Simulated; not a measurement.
# Band-structure calculation, with input and output: W2NCl2 (part 1 of 2)

- system: W2NCl2 (slab, 5 atoms in the cell)
- method: DFT HSE06+D3(BJ), scalar-relativistic, plane waves, PAW, no spin polarisation (unnamed code)

Figures and captions count atoms from 1; the log counts them from 0 in places.

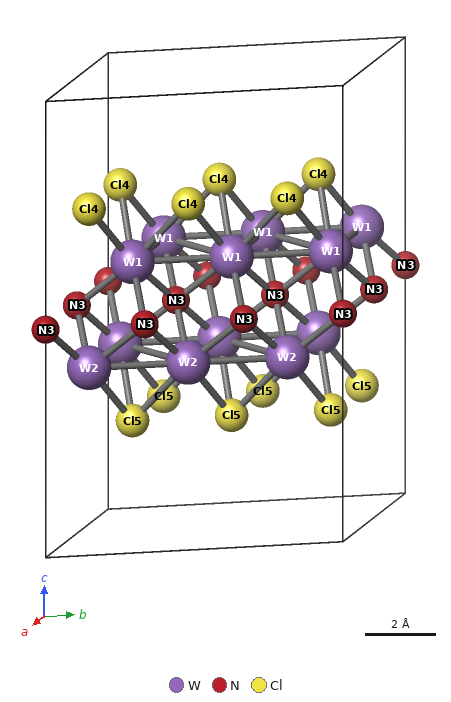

Fig. 1: The input geometry (ball-and-stick view of the 2 × 3 repeat of the cell, with the vacuum cut short, seen slightly off an axis; atoms are numbered from 1 in the order of the input).

Input:
```yaml
crystal:
  lattice:
    - [2.9230106907, 0.0, 0.0]
    - [-1.4615053454, 2.5314015137, 0.0]
    - [0.0, 0.0, 35.8568815352]
  atoms:
    - { symbol: W, position: [0.3333333333, 0.6666666667, 0.5140393983] }
    - { symbol: W, position: [0.6666666667, 0.3333333333, 0.4341746835] }
    - { symbol: "N", position: [0.0, 0.0, 0.4741070409] }
    - { symbol: Cl, position: [0.6666666667, 0.3333333333, 0.5660842557] }
    - { symbol: Cl, position: [0.3333333333, 0.6666666667, 0.3821298261] }
  periodic: [true, true, false]
basis:
  ecutwfc: 420
kpoints:
  mp_grid: { grid: [9, 9, 1] }
  band_path:
    path:
      - [0, 0, 0]
      - [0.5, 0, 0]
      - [0.3333333333333, 0.3333333333333, 0]
      - [0, 0, 0]
    npoints: 3
hamiltonian:
  xc: hse06
  dispersion: d3bj
scf:
  occupations: { method: gaussian, width: 0.1 }
output:
  forces: true
  stress: true
  eigenvalues: true
  populations: true
  write_density: true
  write_potential: true
  elf: true
  volumetric_format: npy
```

Run as:
```bash
dft run input.yaml --threads 2 --pin off --max-ram 6144MiB --backend cpu --events-out ev --progress --plain --runs-dir out
```

The program's output:
```
Warning: crystal.periodic: the lattice vector that does not repeat stood 0.000° off the slab's normal, 35.857 Å along it as the deck builds it. The run solves the slab on a vector along the normal, 36.992 Å long, with every atom where it was (on the deck's vector they left 29.26 Å outside them, and the widest stretch free of ions among them is 1.87 Å). A fractional position that the run reports is one of the run's cell, which starts as this one, and not of the deck's: it goes into a deck with that cell's vectors. The slab on that cell runs as it stands in a deck that lists each atom with its symbol and moment, types crystal.periodic and leaves out crystal.checkpoint, crystal.saddle_side, crystal.structure_sha256, crystal.space_group, crystal.setting, crystal.reduce_to_primitive, crystal.supercell, crystal.defects and each atom's wyckoff. Where those keys changed the vectors of the plane, lay the indices of each lattice_plane and lattice_line anew on these rows. Along the normal they count this vector already. An outside_sphere can name other atoms there (type this run's as sites). In the order of the run's atom list the slab is: crystal.lattice: [[2.9230106907, 0.0, 0.0], [-1.4615053454, 2.5314015137, 0.0], [0.0, -0.0, 36.992064380084976]]; position: [0.3333333332999999, 0.6666666666999999, 0.49826496893727157]; position: [0.6666666667000001, 0.3333333332999999, 0.4208510785416916]; position: [0.0, 0.0, 0.4595580237394816]; position: [0.6666666667000001, 0.3333333332999999, 0.548712715435919]; position: [0.3333333332999999, 0.6666666666999999, 0.3704033320430441];
Warning: output.stress: scf.convergence.dr2_threshold = 1e-7 eV (the SCF's general default) is looser than the 5e-10 eV advised for a printed stress (1e-10 eV for each atom of the cell: 5). What an SCF threshold leaves in a stress goes as its square root, and in the free energy as the threshold itself, and one threshold admits the most on a small cell: of the crystals measured, under no hybrid functional and no lock of the moments, on runs that ended without the residual-converged pass, on stresses that held no estimate of that error, the worst erred by over 100 MPa in a component at 1e-7 eV an atom and by under 5 at 1e-10. Set scf.convergence.dr2_threshold to 5e-10 eV or tighter. The threshold is an SCF's pass mark: one that does not reach it within its budget of iterations ends unconverged, or closes short of it on a stop that the run arms, and scf.convergence.dr2_threshold's page says what that costs each kind of run
Warning: output.stress: scf.exx.energy_threshold = 1e-6 eV is looser than the 5e-8 eV advised for a stress under a hybrid functional (1e-8 eV for each atom of the cell: 5). Every SCF of the exchange loop can meet its threshold on dr2 while the loop round them stops early: no threshold on dr2 bounds what that leaves in the stress. Set scf.exx.energy_threshold to 5e-8 eV or tighter. The threshold is the loop's pass mark: a loop that does not reach it within its budget of cycles ends unconverged, and scf.exx.energy_threshold's page has the law
crystal.periodic: the lattice vector that does not repeat stood 0.000° off the slab's normal, 35.857 Å along it as the deck builds it. The run solves the slab on a vector along the normal, 36.992 Å long, with every atom where it was (on the deck's vector they left 29.26 Å outside them, and the widest stretch free of ions among them is 1.87 Å). A fractional position that the run reports is one of the run's cell, which starts as this one, and not of the deck's: it goes into a deck with that cell's vectors. The slab on that cell runs as it stands in a deck that lists each atom with its symbol and moment, types crystal.periodic and leaves out crystal.checkpoint, crystal.saddle_side, crystal.structure_sha256, crystal.space_group, crystal.setting, crystal.reduce_to_primitive, crystal.supercell, crystal.defects and each atom's wyckoff. Where those keys changed the vectors of the plane, lay the indices of each lattice_plane and lattice_line anew on these rows. Along the normal they count this vector already. An outside_sphere can name other atoms there (type this run's as sites). In the order of the run's atom list the slab is: crystal.lattice: [[2.9230106907, 0.0, 0.0], [-1.4615053454, 2.5314015137, 0.0], [0.0, -0.0, 36.992064380084976]]; position: [0.3333333332999999, 0.6666666666999999, 0.49826496893727157]; position: [0.6666666667000001, 0.3333333332999999, 0.4208510785416916]; position: [0.0, 0.0, 0.4595580237394816]; position: [0.6666666667000001, 0.3333333332999999, 0.548712715435919]; position: [0.3333333332999999, 0.6666666666999999, 0.3704033320430441];
Engine: dft, x86_64-unknown-linux-gnu
Pseudopotentials: kind: paw
Pseudopotential: W, paw, valence charge 14, recommended cutoff 420 eV (normal), W.paw
Pseudopotential: N, paw, valence charge 5, recommended cutoff 420 eV (normal), N.paw
Pseudopotential: Cl, paw, valence charge 7, recommended cutoff 420 eV (normal), Cl.paw
Functional definition: HSE06
  parameter a = 0.25
  parameter omega = 0.11/bohr
  exchange = pbe_x - a*pbe_x_sr(omega) + a*exact_x_sr(omega)
  correlation = pbe_c
Crystal: 5 atoms, lattice volume = 273.716 Å³
Basis set: ecut = 420 eV, 5319 PW (Γ), exchange–correlation on 40×40×500 points (8 copies of the dense FFT grid, shifted against one another)
Bands: 29, of which v1, the nominal top of the filled ones, is band 24 counted from 1 (23 counted from 0)
Symmetry: 12 space group operations
Space group: P-3m1 (ITA 164), of the structure as read, at distance tolerance 6.5e-5 Å
k-points: 12 of 81
Non-local potential: W, projectors of the file, l = 0: 3, l = 1: 2, l = 2: 2, l = 3: 1
Non-local potential: N, projectors of the file, l = 0: 2, l = 1: 2, l = 2: 1
Non-local potential: Cl, projectors of the file, l = 0: 2, l = 1: 2, l = 2: 2
PAW form: soft (Blöchl's): semilocal exchange-correlation on the pseudo side does not see the compensation charge
PAW frozen core: W, regenerated for the run's functional, and the local potential with it (the file was generated under x = pbe(κ = 0.804, μ = 0.2195149727645171), c = pbe(β = 0.06672455060314922))
PAW frozen core: N, regenerated for the run's functional, and the local potential with it (the file was generated under x = pbe(κ = 0.804, μ = 0.2195149727645171), c = pbe(β = 0.06672455060314922))
PAW frozen core: Cl, regenerated for the run's functional, and the local potential with it (the file was generated under x = pbe(κ = 0.804, μ = 0.2195149727645171), c = pbe(β = 0.06672455060314922))
PAW one-centre angular grid: W, 590 points (default); XC on 64 Gauss nodes
PAW one-centre angular grid: N, 110 points (default); XC on 64 Gauss nodes
PAW one-centre angular grid: Cl, 110 points (default); XC on 64 Gauss nodes
Initial density: superposition of atomic densities (neutral atoms: chi_scale 0, normalization atom), corrected by the library's trained network
Initial wavefunctions: pseudopotential atomic-orbital guess
Functional: x = pbe(κ = 0.804, μ = 0.2195149727645171), c = pbe(β = 0.06672455060314922), warm-up for x = pbe(κ = 0.804, μ = 0.2195149727645171) + 0.25 (exact − pbe) at short range (hse, ω = 0.20786987370883472 Å⁻¹), c = pbe(β = 0.06672455060314922); HSE06 as pw.x's `hse` composes it (authors' and Libxc's form: `xc: wpbeh`)
SCF iter   1: F=—  HF=-23314.642012 eV  |F-HF|=—  |Δ(HF+E_count)|=         —  Δρ=7.05e-3  dr2=2.31e-1  ethr=1.77e-3  ⟨swp⟩=7.6  Hψ=1668  notcnv=0
preconditioner: auto → none  [metal: Δε(μ)=0.051 eV  Ē_g=9.301 eV  σ=0.100 eV  W_gap=0.28  n_scr=22 (ndim 8)  ℏωp=12.5 eV  f_vac=0.725  D(μ)=4.62/eV (n_scr^D=20)  sad-step TF]
SCF iter   2: F=—  HF=-23314.614766 eV  |F-HF|=—  |Δ(HF+E_count)|=   2.72e-2  Δρ=2.83e-3  dr2=4.92e-2  ethr=4.91e-4  ⟨swp⟩=4.2  Hψ=859  notcnv=0
SCF iter   3: F=—  HF=-23314.638720 eV  |F-HF|=—  |Δ(HF+E_count)|=   2.40e-2  Δρ=3.55e-3  dr2=2.83e-1  ethr=1.05e-4  ⟨swp⟩=5.1  Hψ=1054  notcnv=0  defer=4  recentre
SCF iter   4: F=—  HF=-23314.608370 eV  |F-HF|=—  |Δ(HF+E_count)|=   3.04e-2  Δρ=1.23e-3  dr2=1.50e-2  ethr=1.05e-4  ⟨swp⟩=4.4  Hψ=945  notcnv=0  defer=3
iter 5 solved again at ethr=9.14e-7 eV; its pass at ethr=3.20e-5 eV (dr2=4.29e-4 eV) is discarded
SCF iter   5: F=—  HF=-23314.606919 eV  |F-HF|=—  |Δ(HF+E_count)|=   1.45e-3  Δρ=3.59e-4  dr2=2.44e-4  ethr=9.14e-7  ⟨swp⟩=5.2  Hψ=1559  notcnv=0
eigensolver tolerance schedule: the retry pair's looser diagonalisation over-reported the residual by 0.76 of it (diagonalisation noise at 0.80 of the residual, at the tolerance the schedule requests for it); recorded, not acted on — ethr = c·dr2/N_el stays at c = 1.0e-1
SCF iter   6: F=—  HF=-23314.607021 eV  |F-HF|=—  |Δ(HF+E_count)|=   1.02e-4  Δρ=1.28e-4  dr2=9.46e-5  ethr=5.20e-7  ⟨swp⟩=3.6  Hψ=804  notcnv=0
SCF iter   7: F=—  HF=-23314.607013 eV  |F-HF|=—  |Δ(HF+E_count)|=   8.55e-6  Δρ=2.16e-5  dr2=1.95e-6  ethr=2.01e-7  ⟨swp⟩=3.6  Hψ=734  notcnv=0
SCF iter   8: F=—  HF=-23314.607013 eV  |F-HF|=—  |Δ(HF+E_count)|=   8.34e-7  Δρ=1.13e-5  dr2=6.03e-7  ethr=4.15e-9  ⟨swp⟩=4.4  Hψ=924  notcnv=0
SCF iter   9: F=—  HF=-23314.607013 eV  |F-HF|=—  |Δ(HF+E_count)|=   1.59e-8  Δρ=1.66e-6  dr2=1.07e-8  ethr=1.28e-9  ⟨swp⟩=3.2  Hψ=719  notcnv=0
SCF iter  10: F=—  HF=-23314.607013 eV  |F-HF|=—  |Δ(HF+E_count)|=   5.78e-9  Δρ=9.00e-7  dr2=4.94e-9  ethr=2.28e-11  ⟨swp⟩=5.2  Hψ=1030  notcnv=0
SCF iter  11: F=-23314.607013 eV  HF=-23314.607013 eV  |F-HF|=5.64e-10  |Δ(HF+E_count)|=  3.57e-10  Δρ=3.17e-7  dr2=7.24e-10  ethr=1.05e-11  ⟨swp⟩=3.3  Hψ=691  notcnv=0
SCF 1 converged in 11 iterations: F = -23314.607013 eV  dr2 = 7.24e-10
  greatest PAW one-centre occupation: 0.999 electrons in one spin orbital (limit 2), on the W atom at site 1 (counted from 0), in its partial waves of l = 0
Initial density: handed on by an earlier stage of this run
Initial wavefunctions: those handed on with the density
Functional: x = pbe(κ = 0.804, μ = 0.2195149727645171) + 0.25 (exact − pbe) at short range (hse, ω = 0.20786987370883472 Å⁻¹), c = pbe(β = 0.06672455060314922); HSE06 as pw.x's `hse` composes it (authors' and Libxc's form: `xc: wpbeh`)
Exchange kernel: α = 0.2500, screened, ω = 0.2079 Å⁻¹, Wigner–Seitz truncation, v(0) = 1046.8971 eV·Å³, q-mesh 9×9×1, nearest image of the exchange supercell L = 26.31 Å, pair-density grid 18×18×250, without the augmentation charges, whose exchange is taken in its separable form by FFT convolution over the k-point mesh (the finest that the files' search goes to), smooth part of the exact exchange by density-matrix convolution
Frozen-core exchange: fock
iter 1 solved again at ethr=1.41e-4 eV; its pass at ethr=1.00e-1 eV (dr2=6.61e-2 eV) is discarded
```

Timing: the HSE06+D3(BJ) single point behind this (5 atoms in its input) needed 5.2 min on 2 threads (processor not recorded). The unnamed code was a development build.
